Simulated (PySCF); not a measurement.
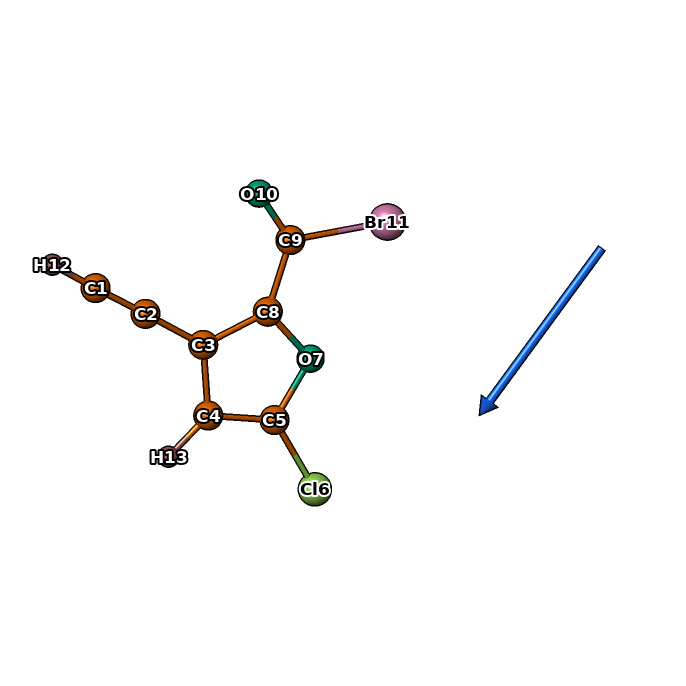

The arrow beside the molecule shows the direction of the dipole moment, from the negative to the positive end (its length means nothing). The computed structure is the end point of a GFN2-xTB optimisation. No frequency run is at hand to confirm it as a minimum. Method: PBE0/pcSseg-1, gas phase (PySCF 2.14.0).

Q: How large is the dipole moment?

A: 4.19 D; it points from the side of Br11 to the side of H13 (the outermost atoms at the two ends).

The geometry is semi-empirical. Around Br such bond lengths and angles can be off by a tenth of an ångström or more and by several degrees, and values that hang on the shape move with them.

Cost: the PBE0/pcSseg-1 NMR shielding run behind this (13 atoms in its input) needed 2.3 min (wall time) on one thread (processor not recorded).
